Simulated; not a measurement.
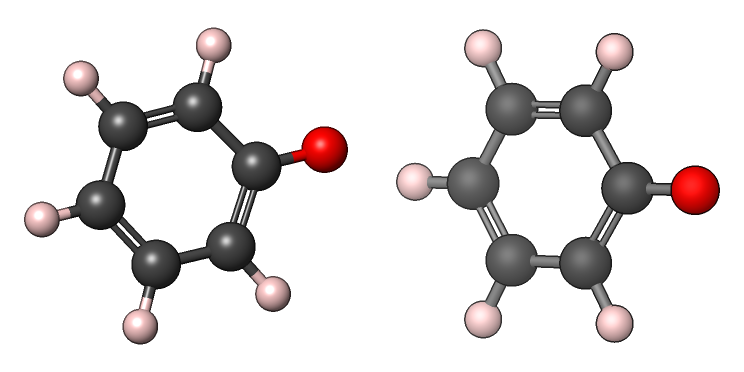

Simulated data, not a measurement (program: the program).

The same structure drawn twice, from different directions. Colours: oxygen red, carbon dark grey, hydrogen pink.

State: charge −1, singlet.

> Which formula does it have?

C6H5O(-), 12 atoms: 6 carbon, 5 hydrogen and 1 oxygen.

> What is its SMILES?

[O-]c1ccccc1

> How many bonds of each kind are drawn?

6 C–C, 5 C–H, 1 C–O.

> Give the symmetry (Schoenflies symbol).

C2v.

Time and hardware: a run of the PBE0-D4/def2-TZVPD relaxation behind this (12 atoms in its input) took 26 s on 4 threads of Intel Xeon Platinum 8488C. The host was shared with other jobs. The program was a development build.
